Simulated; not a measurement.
# MnPd2: one candidate structure

Where does MnPd2 go from the start given, AlB2 type (P6/mmm, No. 191)?

Computed with an electronic-structure code (DFT PBE, scalar-relativistic, plane waves, PAW, unless a step's input says otherwise).

1 further run of the same task is left out (it didn't finish).

## 1. Starting point

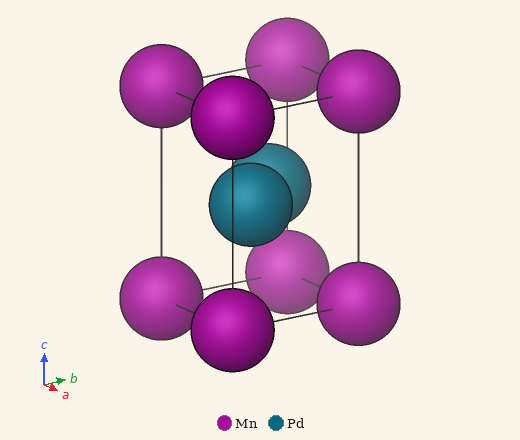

The starting structure, seen slightly off an axis (manganese purple, palladium blue). Atoms on the faces are drawn again on the opposite ones.

Coordinates:

```
CELL_PARAMETERS angstrom
3.62744 0.00000 0.00000
-1.81372 3.14145 0.00000
0.00000 0.00000 3.91667
ATOMIC_POSITIONS crystal
Mn 0.00000 0.00000 0.00000
Pd 0.33333 0.66667 0.50000
Pd 0.66667 0.33333 0.50000
```

## 2. Probe: one point at the start

Input file input.yaml:

```yaml
crystal:
  lattice:
    - [3.627436683, 0.0, 0.0]
    - [-1.8137183415, 3.1414523181, 0.0]
    - [0.0, 0.0, 3.9166675148]
  atoms:
    - { symbol: Mn, position: [0.0, 0.0, 0.0], spin: 4.0 }
    - { symbol: Pd, position: [0.3333333333, 0.6666666667, 0.5] }
    - { symbol: Pd, position: [0.6666666667, 0.3333333333, 0.5] }
basis:
  ecutwfc: 420
kpoints:
  mp_grid: { grid: [6, 6, 6] }
hamiltonian:
  xc: pbe
scf:
  occupations: { method: gaussian, width: 0.1 }
  lower_state_search: "off"
output:
  forces: true
  stress: true
  eigenvalues: true
  populations: true
magnetization:
  spin_polarized: true
```

The run is started by

```bash
> dft run input.yaml --threads 1 --pin off --max-ram 2560MiB --backend cpu --events-out ev --progress --plain --runs-dir out
```

The log of the run, shortened:

```text
[...]
SCF converged after 14 iterations
Magnetization: 4.5344 μB (27.7672 up, 23.2328 down)
Absolute magnetization: 4.6311 μB (∫|ρ↑−ρ↓|, with the PAW one-centre terms)
Spin contamination: 0.1484 ħ² per cell (⟨S²⟩ above its minimum at these occupations)
Per-site moments (μB) at R_I (Å): [(4.154562284224064, 1.182744042241153), (0.13802419593407944, 0.8638993874771644), (0.13802419593407958, 0.8638993874771644)]
Free energy (F): -17839.005066 eV
[...]
E sigma→0 (E₀):  -17839.002324 eV
Entropy (-TS):   -0.005485 eV (-1.828 meV/atom)
Fermi energy:    18.663518 eV
[...]
--- Forces (eV/Å), atoms counted from 1 ---
  atom   1  Mn     0.00000000     0.00000000     0.00000000
  atom   2  Pd    -0.00000000    -0.00000000    -0.00000000
  atom   3  Pd     0.00000000     0.00000000     0.00000000
[...]
--- Stress (GPa, compression-positive) ---
      114.692799      -0.000000      -0.000000
       -0.000000     114.692799       0.000000
       -0.000000       0.000000      -3.586774
  P = ⅓ Tr σ = 75.2663 GPa (752.663 kbar)
--- Band table (eV; the first three rows and the last of 56) ---
[...]
--- Löwdin populations: 3 sites ---
  site symbol       q [e]    m [muB]
     0     Mn     14.9915     4.3296
     1     Pd     17.3374     0.1369
     2     Pd     17.3374     0.1369
  spilling = 0.026149 (of n_electrons = 51.000000)
```

It took 8.9 s on 1 thread of Arm Neoverse V1, shared host; peak memory 0.34 GiB.

Site by site:

```tsv
atom	moment in the atom's sphere (μB)	Löwdin electrons
Mn1	4.15	14.99
Pd2	0.14	17.34
Pd3	0.14	17.34
```

The Löwdin counts miss 1.33 of the 51 electrons, which the atomic orbitals do not span, so they are no charges.

The probe gives pressure 75.3 GPa, largest force 0.00 eV/Å, gap on this mesh none (metal). With stress or forces this large, a rough relaxation on a coarse mesh goes ahead of the careful one.

## 3. Rough relaxation on the coarse mesh

Input file input.yaml:

```yaml
crystal:
  lattice:
    - [3.627436683, 0.0, 0.0]
    - [-1.8137183415, 3.1414523181, 0.0]
    - [0.0, 0.0, 3.9166675148]
  atoms:
    - { symbol: Mn, position: [0.0, 0.0, 0.0], spin: 4.57 }
    - { symbol: Pd, position: [0.3333333333, 0.6666666667, 0.5], spin: 0.15 }
    - { symbol: Pd, position: [0.6666666667, 0.3333333333, 0.5], spin: 0.15 }
basis:
  ecutwfc: 420
kpoints:
  mp_grid: { grid: [6, 6, 4] }
hamiltonian:
  xc: pbe
scf:
  occupations: { method: gaussian, width: 0.1 }
  lower_state_search: "off"
output:
  forces: true
  stress: true
  eigenvalues: true
  populations: true
magnetization:
  spin_polarized: true
relax:
  adjacent_minimum: "off"
  f_tol: 0.04
  max_steps: 70
  cell: { stress_tol: 0.4 }
```

The run is started by

```bash
> dft run input.yaml --threads 1 --pin off --max-ram 2560MiB --backend cpu --events-out ev --progress --plain --runs-dir out
```

The log of the run:

```text
Warning: RAYON_NUM_THREADS=1 ignored (pool sized by the plan → 1); use --threads N
Engine: dft, aarch64-unknown-linux-gnu
Pseudopotentials: kind: paw
Pseudopotential: Mn, paw, valence charge 15, recommended cutoff 420 eV (normal), Mn.paw
Pseudopotential: Pd, paw, valence charge 18, recommended cutoff 420 eV (normal), Pd.paw
Functional definition: PBE
  parameter kappa = 0.804
  parameter beta = 0.06672455060314922
  exchange = pbe_x(kappa = kappa, mu = beta*pi^2/3)
  correlation = pbe_c(beta = beta)
Crystal: 3 atoms, lattice volume = 44.632 Å³
Basis set: ecut = 420 eV, 853 PW (Γ), exchange–correlation on 50×50×54 points (8 copies of the dense FFT grid, shifted against one another)
Bands: 34, of which v1, the nominal top of the filled ones, is band 26 counted from 1 (25 counted from 0)
Symmetry: 24 space group operations
Space group: P6/mmm (ITA 191), of the structure as read, at distance tolerance 3.5e-5 Å
Magnetic group: BNS 191.233 (UNI 1463), of the structure as read, at distance tolerance 3.5e-5 Å
k-points: 21 of 144
Non-local potential: Mn, projectors of the file, l = 0: 3, l = 1: 2, l = 2: 3, l = 3: 1
Non-local potential: Pd, projectors of the file, l = 0: 2, l = 1: 2, l = 2: 2, l = 3: 1
PAW form: soft (Blöchl's): semilocal exchange-correlation on the pseudo side does not see the compensation charge
PAW one-centre angular grid: Mn, 590 points (default); XC on 64 Gauss nodes
PAW one-centre angular grid: Pd, 590 points (default); XC on 64 Gauss nodes
Initial density: superposition of atomic densities (chi_scale 0.1, normalization cell, long waves kept (reshape's long-wave potential 0.00 eV rms))
Starting moments: Σ|m| = 4.87 μB on 3 of 3 sites
Initial wavefunctions: pseudopotential atomic-orbital guess
Functional: x = pbe(κ = 0.804, μ = 0.2195149727645171), c = pbe(β = 0.06672455060314922)
SCF iter   1: F=—  HF=-17862.227899 eV  |F-HF|=—  |Δ(HF+E_count)|=         —  Δρ=5.16e-1 (↑2.02e-1 ↓5.16e-1)  dr2=2.94e2  dr2_m=1.88e1  M=0.751 μB ∫|m|=0.848 μB  β_m=0.30  ethr=3.10e-3  ⟨swp⟩=5.5  Hψ=5023  notcnv=0  defer=7
preconditioner: auto → Kerker (q_TF=auto, 2.790 Å⁻¹)  [metal: Δε(μ)=0.006 eV  Ē_g=9.294 eV  σ=0.100 eV  W_gap=0.04  n_scr=20 (ndim 8)  ℏωp=28.9 eV  f_vac=0.000  D(μ)=3.29/eV (n_scr^D=28)]
spin=Collinear: Kerker preconditioning applied to the charge; magnetization (m = ρ↑ − ρ↓) channel mixes plain (no charge-response kernel on spin).
SCF iter   2: F=—  HF=-17843.968828 eV  |F-HF|=—  |Δ(HF+E_count)|=    1.83e1  Δρ=2.23e-1 (↑2.23e-1 ↓1.27e-1)  dr2=4.45e1  dr2_m=1.08e0  M=3.524 μB ∫|m|=3.524 μB  β_m=0.30  ethr=3.10e-3  ⟨swp⟩=4.0  Hψ=3673  notcnv=0  defer=100
SCF iter   3: F=—  HF=-17839.189651 eV  |F-HF|=—  |Δ(HF+E_count)|=    4.78e0  Δρ=7.13e-2 (↑4.00e-2 ↓7.13e-2)  dr2=2.62e0  dr2_m=5.66e-1  M=4.100 μB ∫|m|=4.120 μB  β_m=0.30  ethr=3.10e-3  ⟨swp⟩=3.7  Hψ=3321  notcnv=0  defer=93
SCF iter   4: F=—  HF=-17838.867609 eV  |F-HF|=—  |Δ(HF+E_count)|=   3.22e-1  Δρ=6.51e-2 (↑6.51e-2 ↓2.29e-2)  dr2=1.66e0  dr2_m=6.78e-1  M=4.258 μB ∫|m|=4.288 μB  β_m=1.00  ethr=3.10e-3  ⟨swp⟩=2.7  Hψ=2799  notcnv=0  defer=98
SCF iter   5: F=—  HF=-17838.773369 eV  |F-HF|=—  |Δ(HF+E_count)|=   9.42e-2  Δρ=3.32e-2 (↑1.21e-2 ↓3.32e-2)  dr2=4.50e-1  dr2_m=1.38e-1  M=4.495 μB ∫|m|=4.546 μB  β_m=0.30  ethr=3.10e-3  ⟨swp⟩=2.3  Hψ=1970  notcnv=0  defer=98
SCF iter   6: F=—  HF=-17838.864488 eV  |F-HF|=—  |Δ(HF+E_count)|=   9.11e-2  Δρ=1.76e-2 (↑1.14e-2 ↓1.76e-2)  dr2=2.65e-2  dr2_m=8.42e-2  M=4.509 μB ∫|m|=4.567 μB  β_m=0.30  ethr=8.82e-4  ⟨swp⟩=2.9  Hψ=2643  notcnv=0  defer=97
SCF iter   7: F=—  HF=-17838.926378 eV  |F-HF|=—  |Δ(HF+E_count)|=   6.19e-2  Δρ=1.30e-2 (↑1.15e-2 ↓1.30e-2)  dr2=6.37e-3  dr2_m=6.01e-2  M=4.515 μB ∫|m|=4.581 μB  β_m=0.30  ethr=5.19e-5  ⟨swp⟩=2.0  Hψ=1935  notcnv=0  defer=97
Mixer restart at iter 7: flushing history
spin-set hold released at iteration 7 (site moments contracting): the magnetisation degrees of freedom join the quasi-Newton model from the next iteration; the mixer history was flushed
SCF iter   8: F=—  HF=-17838.960104 eV  |F-HF|=—  |Δ(HF+E_count)|=   3.37e-2  Δρ=1.02e-2 (↑9.15e-3 ↓1.02e-2)  dr2=4.61e-3  dr2_m=3.76e-2  M=4.518 μB ∫|m|=4.590 μB  β_m=0.65  ethr=1.25e-5  ⟨swp⟩=1.9  Hψ=1478  notcnv=0  defer=97
SCF iter   9: F=—  HF=-17838.998039 eV  |F-HF|=—  |Δ(HF+E_count)|=   3.79e-2  Δρ=1.23e-3 (↑1.23e-3 ↓6.43e-4)  dr2=8.74e-4  dr2_m=5.83e-5  M=4.527 μB ∫|m|=4.620 μB  β_m=0.72  ethr=9.03e-6  ⟨swp⟩=2.0  Hψ=2534  notcnv=0  defer=97
SCF iter  10: F=—  HF=-17838.998339 eV  |F-HF|=—  |Δ(HF+E_count)|=   3.00e-4  Δρ=6.55e-4 (↑3.55e-4 ↓6.55e-4)  dr2=6.93e-4  dr2_m=1.42e-5  M=4.526 μB ∫|m|=4.619 μB  β_m=0.65  ethr=1.71e-6  ⟨swp⟩=2.0  Hψ=2308  notcnv=0  defer=97
SCF iter  11: F=—  HF=-17838.998266 eV  |F-HF|=—  |Δ(HF+E_count)|=   7.31e-5  Δρ=2.04e-4 (↑1.73e-4 ↓2.04e-4)  dr2=6.25e-5  dr2_m=3.66e-6  M=4.526 μB ∫|m|=4.619 μB  β_m=0.79  ethr=1.36e-6  ⟨swp⟩=1.5  Hψ=1431  notcnv=0  defer=97
SCF iter  12: F=—  HF=-17838.998016 eV  |F-HF|=—  |Δ(HF+E_count)|=   2.49e-4  Δρ=7.86e-5 (↑7.86e-5 ↓7.65e-5)  dr2=1.37e-5  dr2_m=1.18e-7  M=4.526 μB ∫|m|=4.619 μB  β_m=0.76  ethr=1.23e-7  ⟨swp⟩=2.4  Hψ=2013  notcnv=0  defer=97
SCF iter  13: F=—  HF=-17838.998016 eV  |F-HF|=—  |Δ(HF+E_count)|=   6.45e-7  Δρ=2.59e-5 (↑2.59e-5 ↓2.45e-5)  dr2=1.47e-6  dr2_m=1.07e-8  M=4.526 μB ∫|m|=4.619 μB  β_m=0.88  ethr=2.69e-8  ⟨swp⟩=2.0  Hψ=1599  notcnv=0  defer=97
SCF iter  14: F=-17838.998016 eV  HF=-17838.998016 eV  |F-HF|=7.06e-10  |Δ(HF+E_count)|=   3.35e-8  Δρ=2.92e-6 (↑2.64e-6 ↓2.92e-6)  dr2=1.41e-8  dr2_m=3.36e-10  M=4.526 μB ∫|m|=4.619 μB  ethr=1.96e-10  ⟨swp⟩=9.1  Hψ=6385  notcnv=0
SCF 1 converged in 14 iterations: F = -17838.998016 eV  dr2 = 1.41e-8
relax step   1: F+E_penalty+E_count = -17838.99801587 eV  Δ(F+E_penalty+E_count) = +0.000e0 eV  max|allowed force component| = 2.899e-16 eV/Å  Δτ_max = 0.0000 Å  P = +75.226 GPa  Ω = 44.632 Å³  (14 SCF iters, dr2 threshold 1.00e-7 eV, accepted)
[... from here on, the SCF cycles and remarks between the steps are left out ...]
relax step   2: F+E_penalty+E_count = -17841.36174915 eV  Δ(F+E_penalty+E_count) = -2.364e0 eV  max|allowed force component| = 3.084e-17 eV/Å  Δτ_max = 0.0000 Å  P = +37.308 GPa  Ω = 48.943 Å³  energy of the carried Pulay correction = -3.974e-3 eV  (10 SCF iters, dr2 threshold 3.00e-7 eV, accepted)
relax step   3: F+E_penalty+E_count = -17842.74389065 eV  Δ(F+E_penalty+E_count) = -1.382e0 eV  max|allowed force component| = 1.480e-16 eV/Å  Δτ_max = 0.0000 Å  P = +15.966 GPa  Ω = 51.481 Å³  energy of the carried Pulay correction = -6.719e-3 eV  (11 SCF iters, dr2 threshold 3.00e-7 eV, accepted)
relax step   4: F+E_penalty+E_count = -17843.36093894 eV  Δ(F+E_penalty+E_count) = -6.170e-1 eV  max|allowed force component| = 1.604e-16 eV/Å  Δτ_max = 0.0000 Å  P = +5.746 GPa  Ω = 52.095 Å³  energy of the carried Pulay correction = -7.957e-3 eV  (7 SCF iters, dr2 threshold 3.00e-7 eV, accepted)
relax step   5: F+E_penalty+E_count = -17843.66524376 eV  Δ(F+E_penalty+E_count) = -3.043e-1 eV  max|allowed force component| = 3.084e-16 eV/Å  Δτ_max = 0.0000 Å  P = +1.112 GPa  Ω = 51.339 Å³  energy of the carried Pulay correction = -8.052e-3 eV  (8 SCF iters, dr2 threshold 3.00e-7 eV, accepted)
relax step   6: F+E_penalty+E_count = -17843.88454535 eV  Δ(F+E_penalty+E_count) = -2.193e-1 eV  max|allowed force component| = 2.159e-16 eV/Å  Δτ_max = 0.0000 Å  P = -0.215 GPa  Ω = 49.709 Å³  energy of the carried Pulay correction = -7.378e-3 eV  (10 SCF iters, dr2 threshold 3.00e-7 eV, accepted)
relax step   7: F+E_penalty+E_count = -17844.14662529 eV  Δ(F+E_penalty+E_count) = -2.621e-1 eV  max|allowed force component| = 1.850e-16 eV/Å  Δτ_max = 0.0000 Å  P = -0.072 GPa  Ω = 47.780 Å³  energy of the carried Pulay correction = -6.384e-3 eV  (10 SCF iters, dr2 threshold 3.00e-7 eV, accepted)
relax step   8: F+E_penalty+E_count = -17844.31645331 eV  Δ(F+E_penalty+E_count) = -1.698e-1 eV  max|allowed force component| = 2.220e-16 eV/Å  Δτ_max = 0.0000 Å  P = +0.631 GPa  Ω = 45.775 Å³  energy of the carried Pulay correction = -5.249e-3 eV  (11 SCF iters, dr2 threshold 3.00e-7 eV, accepted)
relax step   9: F+E_penalty+E_count = -17844.33041161 eV  Δ(F+E_penalty+E_count) = -1.396e-2 eV  max|allowed force component| = 2.344e-16 eV/Å  Δτ_max = 0.0000 Å  P = -0.810 GPa  Ω = 45.710 Å³  energy of the carried Pulay correction = -5.319e-3 eV  (8 SCF iters, dr2 threshold 3.00e-7 eV, accepted)
relax step  10: F+E_penalty+E_count = -17844.33629597 eV  Δ(F+E_penalty+E_count) = -5.884e-3 eV  max|allowed force component| = 3.392e-17 eV/Å  Δτ_max = 0.0000 Å  P = +0.772 GPa  Ω = 44.836 Å³  energy of the carried Pulay correction = -4.718e-3 eV  (11 SCF iters, dr2 threshold 3.00e-7 eV, accepted)
relax step  11: F+E_penalty+E_count = -17844.33719946 eV  Δ(F+E_penalty+E_count) = -9.035e-4 eV  max|allowed force component| = 3.527e-17 eV/Å  Δτ_max = 0.0000 Å  P = -0.044 GPa  Ω = 45.168 Å³  energy of the carried Pulay correction = -4.960e-3 eV  (9 SCF iters, dr2 threshold 3.00e-7 eV, accepted)
relax step  12: F+E_penalty+E_count = -17844.56014038 eV  Δ(F+E_penalty+E_count) = -2.229e-1 eV  max|allowed force component| = 9.252e-17 eV/Å  Δτ_max = 0.0000 Å  P = +7.381 GPa  Ω = 45.168 Å³  stress off target by 1.11e1 GPa  SCF on the basis re-selected at this cell (its energy is not comparable with the rows above)  (9 SCF iters)
relax step  13: F+E_penalty+E_count = -17844.63650469 eV  Δ(F+E_penalty+E_count) = -7.636e-2 eV  max|allowed force component| = 2.776e-17 eV/Å  Δτ_max = 0.0000 Å  P = +1.983 GPa  Ω = 46.384 Å³  energy of the carried Pulay correction = -6.943e-4 eV  (11 SCF iters, dr2 threshold 3.00e-7 eV, accepted)
relax step  14: F+E_penalty+E_count = -17844.63844476 eV  Δ(F+E_penalty+E_count) = -1.940e-3 eV  max|allowed force component| = 1.480e-16 eV/Å  Δτ_max = 0.0000 Å  P = -0.959 GPa  Ω = 47.374 Å³  energy of the carried Pulay correction = -1.378e-3 eV  (7 SCF iters, dr2 threshold 3.00e-7 eV, accepted)
relax step  15: F+E_penalty+E_count = -17844.64017571 eV  Δ(F+E_penalty+E_count) = -1.731e-3 eV  max|allowed force component| = 4.626e-17 eV/Å  Δτ_max = 0.0000 Å  P = -0.053 GPa  Ω = 47.078 Å³  energy of the carried Pulay correction = -1.155e-3 eV  (6 SCF iters, dr2 threshold 3.00e-7 eV, accepted)
relax step  16: F+E_penalty+E_count = -17844.64088748 eV  Δ(F+E_penalty+E_count) = -7.118e-4 eV  max|allowed force component| = 7.401e-17 eV/Å  Δτ_max = 0.0000 Å  P = -0.109 GPa  Ω = 47.078 Å³  stress off target by 1.70e-1 GPa  SCF on the basis re-selected at this cell (its energy is not comparable with the rows above)  (7 SCF iters)
basis re-selected at this cell: Δ(F+E_penalty+E_count) = -7.118e-4 eV, ΔP = -0.056 GPa vs the last step (what re-selecting the basis moved, of the pressure what is left beyond the Pulay correction that the steps carried, after the strain that the cell walked since its last selection, with what the two solves' SCF thresholds leave and, on support functions, any second-order correction that the steps lacked; it is no measure of the basis error at this ecutwfc). The dense FFT grid was sized anew with the basis: this SCF ran on 32×32×18 points, the steps before it on 30×30×20, so part of this shift can come from that change (see relax.cell in the input reference). This SCF's stress stands 1.70e-1 GPa from its target on what of the cell is left free (relax.cell.stress_tol is 4.00e-1 GPa) and its largest allowed force component is 7.40e-17 eV/Å (relax.f_tol is 4.00e-2 eV/Å): within both
SCF converged after 7 iterations
Magnetization: 4.3268 μB (27.6634 up, 23.3366 down)
Absolute magnetization: 4.4305 μB (∫|ρ↑−ρ↓|, with the PAW one-centre terms)
Spin contamination: 0.2270 ħ² per cell (⟨S²⟩ above its minimum at these occupations)
Per-site moments (μB) at R_I (Å): [(3.972715761605406, 1.1096797350782839), (0.09313896021403903, 1.0705811531883815), (0.0931389602140392, 1.0705811531883815)]
Free energy (F): -17844.640887 eV
Harris-Foulkes:  -17844.640887 eV  (|F-HF|=1.02e-9)
Internal energy: -17844.633366 eV  (E = F + TS)
E sigma→0 (E₀):  -17844.637127 eV
Entropy (-TS):   -0.007522 eV (-2.507 meV/atom)
Fermi energy:    16.980394 eV
--- Per-component energies (eV) ---
  E_band       = -587.929752
  E_kinetic    = 1327.862864
  E_local      = -5718.566738  (includes V_loc(G=0)·N_el)
  E_nonlocal   = 683.197713
  E_hartree    = 2325.583607
  E_xc         = -449.063266
  E_vxc        = -566.035406  (∫ρ·V_xc dr)
  E_paw        = -8805.659340  (= ΣΔE_a)
  E_vpaw       = -965.555307  (= ΣTr[D̂ρ^β])
  E_aug_tail   = 0.000402  (compensation charges beyond the density's cutoff)
  E_ewald      = -7207.988607
  E_smearing   = -0.007522  (= −TS)
  E_closure    = -0.000000  (closes the sum)
  Σ components = -17844.640887   (vs F -17844.640887, Δ=0.00e0)
--- Forces (eV/Å), atoms counted from 1 ---
  atom   1  Mn     0.00000000    -0.00000000     0.00000000
  atom   2  Pd    -0.00000000    -0.00000000     0.00000000
  atom   3  Pd     0.00000000     0.00000000    -0.00000000
  max |Σ_I F_I| component: 2.11e-30 eV/Å
--- Stress (GPa, compression-positive) ---
       -0.078479       0.000000      -0.000000
        0.000000      -0.078479      -0.000000
       -0.000000      -0.000000      -0.169741
  P = ⅓ Tr σ = -0.1089 GPa (-1.089 kbar)
--- Band table (eV; the first three rows and the last of 42) ---
  k-point 0 ↑: bands = ["-67.2800", "-67.2206", "-64.2411", "-33.1176", "-33.1176", "-33.0147", "-33.0147", "-32.8936", "-32.8398", "-32.8239", "-32.8239", "-32.8213", "9.5694", "12.0826", "13.3699", "13.5304", "13.5304", "13.7307", "13.7307", "13.8825", "14.4499", "14.4499", "15.0394", "15.0394", "15.1921", "15.1921", "16.4990", "16.4990", "22.8402", "22.8402", "23.0188", "23.0188", "23.1042", "24.8857"]
[... 3 lines left out ...]
--- Relaxed structure (14 steps of the walk, 14 accepted, 2 SCFs on fresh bases) ---
  F+E_penalty+E_count = -17844.64088748 eV   max|allowed force component| = 7.401e-17 eV/Å   (the final SCF, on the basis selected at the relaxed cell)
  cell:  # Å, volume = 47.0779 Å³
    - [4.495275032601105, 1.3458312023058297e-33, 4.5955211786052715e-34]
    - [-2.2476375163005526, 3.8930223752304776, -4.296565185640163e-18]
    - [4.9619414718290444e-34, -5.356827219966201e-18, 2.69013269109887]
  atoms:
    - { symbol: Mn, position: [-1.1396947036274405e-34, -6.939610983042722e-35, 1.3659074661967691e-36] }
    - { symbol: Pd, position: [0.3333333333333333, 0.6666666666666666, 0.5] }
    - { symbol: Pd, position: [0.6666666666666666, 0.3333333333333333, 0.5] }
--- Löwdin populations: 3 sites ---
  site symbol       q [e]    m [muB]
     0     Mn     14.9356     4.2343
     1     Pd     17.4306     0.1041
     2     Pd     17.4306     0.1041
  spilling = 0.023593 (of n_electrons = 51.000000)
```

Wall time 91 s (1 thread of Arm Neoverse V1, shared host); peak memory 0.34 GiB.

Relaxation path:

| step | E - E(step 1) (eV/cell) | largest force component (eV/Å) | pressure (GPa) | volume (Å³) |
| --- | --- | --- | --- | --- |
| 1 | 0.0000 | 0.0000 | 75.23 | 44.63 |
| 2 | -2.3637 | 0.0000 | 37.31 | 48.94 |
| 3 | -3.7459 | 0.0000 | 15.97 | 51.48 |
| 4 | -4.3629 | 0.0000 | 5.75 | 52.10 |
| 5 | -4.6672 | 0.0000 | 1.11 | 51.34 |
| 6 | -4.8865 | 0.0000 | -0.21 | 49.71 |
| 7 | -5.1486 | 0.0000 | -0.07 | 47.78 |
| 8 | -5.3184 | 0.0000 | 0.63 | 45.78 |
| 9 | -5.3324 | 0.0000 | -0.81 | 45.71 |
| 10 | -5.3383 | 0.0000 | 0.77 | 44.84 |
| 11 | -5.3392 | 0.0000 | -0.04 | 45.17 |
| 12 | -5.5621 | 0.0000 | 7.38 | 45.17 |
| 13 | -5.6385 | 0.0000 | 1.98 | 46.38 |
| 14 | -5.6404 | 0.0000 | -0.96 | 47.37 |
| 15 | -5.6422 | 0.0000 | -0.05 | 47.08 |
| 16 | -5.6429 | 0.0000 | -0.11 | 47.08 |

Step 1 is the start. Steps 12, 16 each repeat the geometry before them on a plane-wave basis chosen anew, so the energy can jump there without any move.

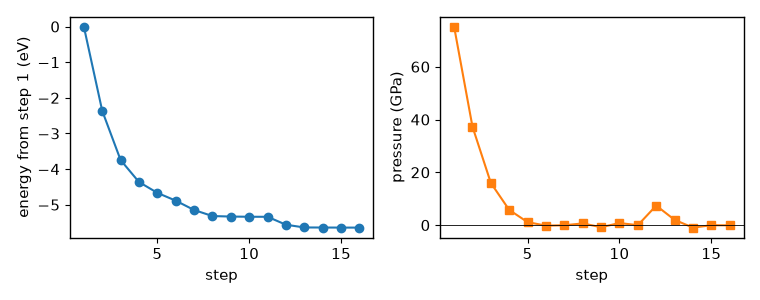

Energy and pressure along the relaxation.

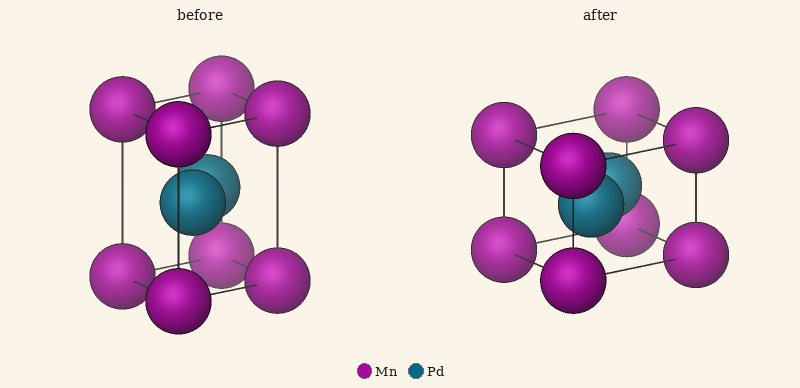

The structure before (left) and after (right) the relaxation, drawn at the same scale.

|  | before | after | change |
| --- | --- | --- | --- |
| a (Å) | 3.627 | 4.495 | +23.9 % |
| b (Å) | 3.627 | 4.495 | +23.9 % |
| c (Å) | 3.917 | 2.690 | -31.3 % |
| volume (Å³/atom) | 14.88 | 15.69 | +5.5 % |
| shortest distance (Å) | 2.094 | 2.595 | +23.9 % |
| space group (0.01 Å) | P6/mmm | P6/mmm | same |

The run keeps the 24 symmetry operations of the start, so it could not have lowered the symmetry.

By site:

```tsv
atom	moment in the atom's sphere (μB)	Löwdin electrons
Mn1	3.97	14.94
Pd2	0.09	17.43
Pd3	0.09	17.43
```

The Löwdin counts miss 1.20 of the 51 electrons, which the atomic orbitals do not span, so they are no charges.

(Continued in part 2 of 3.)
